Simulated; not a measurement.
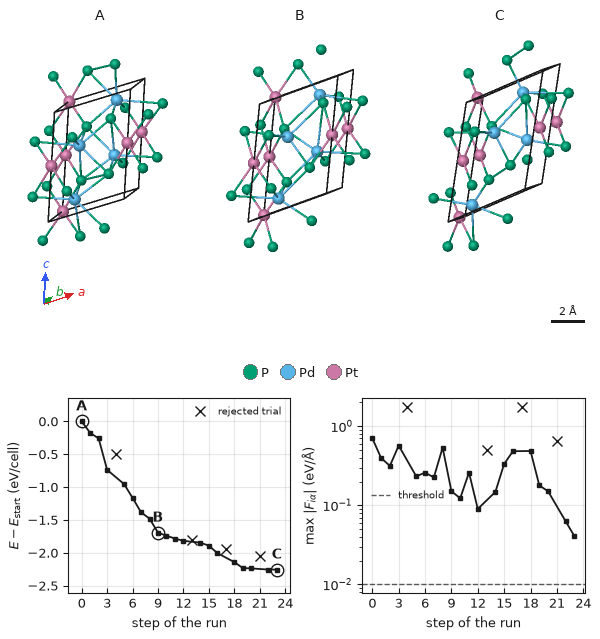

Frames of a relaxation of solid P2Pd2Pt (built on the K2Te2Pd-71 type type), marked on the history of the run. The picture is a ball-and-stick view of the cell of the calculation, reduced to other axes, seen slightly off an axis. Lengths and directions refer to the drawn axes.

Case: shaken.

These are results of DFT, PBEsol, plane waves, PAW, not measurements.

Input
```yaml
crystal:
  lattice:
    - [-1.7207960461, 3.4839711483, 3.0594258463]
    - [1.6566946724, -3.524472659, 3.0694478875]
    - [3.6408589993, 7.1473222094, -6.2105300362]
  atoms:
    - { symbol: P, position: [0.3074321192, 0.8039305702, 0.2665769717] }
    - { symbol: P, position: [0.7102034629, 0.1956988465, 0.2331637722] }
    - { symbol: Pd, position: [0.6956563411, 0.5051415329, 0.1027391217] }
    - { symbol: Pd, position: [0.3043888664, 0.4921633734, 0.3959887306] }
    - { symbol: Pt, position: [0.0087908025, 0.01353739, 0.0022636693] }
    - { symbol: P, position: [0.2784001673, 0.7789173736, 0.7500644733] }
    - { symbol: P, position: [0.7175489018, 0.1817696181, 0.7418490015] }
    - { symbol: Pd, position: [0.7058918239, 0.5083779297, 0.6082601148] }
    - { symbol: Pd, position: [0.2838505715, 0.4686406381, 0.8828270871] }
    - { symbol: Pt, position: [-0.0001944496, -0.0210838863, 0.4890924487] }
kpoints:
  mp_grid: { grid: [6, 6, 6] }
hamiltonian:
  xc: pbesol
scf:
  occupations: { method: fermi_dirac, width: 0.05 }
relax:
  f_tol: 0.01
  cell: {}
  max_steps: 120
```

Launched with:
```bash
dft run input.yaml --threads 2 --pin off --max-ram 2211MiB --backend cpu --events-out ev --progress --plain --runs-dir out
```

> What happens along the run?

The run was cut off at its time limit before the relaxation converged, so the last structure is only a point on the way. Over 19 accepted moves (23 points after the start) the energy falls by 2.254 eV per cell of the calculation. Largest force component: 0.7 eV/Å at the start, 0.041 eV/Å at the end. Pressure: −2.26 GPa at the start and −0.56 GPa at the end. The line search rejected the trial steps at points 4, 13, 17, 21 of the run, counted from 0. Pd8 moves most relative to the cell: 0.69 Å along [2 −2 1]. Largest moves by element: Pd 0.69 Å, P 0.52 Å, Pt 0.38 Å. The volume changes by −1.0 %, with a 4.946 → 5.211 Å (+5.4 %), b 4.959 → 4.617 Å (−6.9 %), c 6.955 → 7.540 Å (+8.4 %), α 71.5° → 80.3°, β 69.9° → 58.1°, γ 76.5° → 75.5°. Near-neighbour distances that change, for instance: Pd3–P7 2.674 → 3.537 Å, Pd4–P6 2.696 → 3.537 Å, P6–Pd8 2.603 → 3.436 Å, P7–Pd9 2.655 → 3.436 Å. Near contacts open, among them: Pt5–P6 (2.44 → 3.19 Å). Bond angles that change, for instance: Pd3–P6–P7 61.2° → 102.2°, Pd4–P7–P6 62.5° → 102.2°, P6–P7–Pd8 61.4° → 95.2°. The space group (tolerance 0.01 Å) goes from P1 (No. 1) to P-1 (No. 2). The run took 25 min on 2 threads of Arm Neoverse V1 (shared host), peak memory 1.1 GiB. From step 0 to 9: P1 moves most (0.64 Å), volume +0.6 %, energy −1.692 eV per cell of the calculation. From step 9 to 23: Pd8 moves most (0.70 Å), volume −1.5 %, energy −0.562 eV per cell of the calculation.
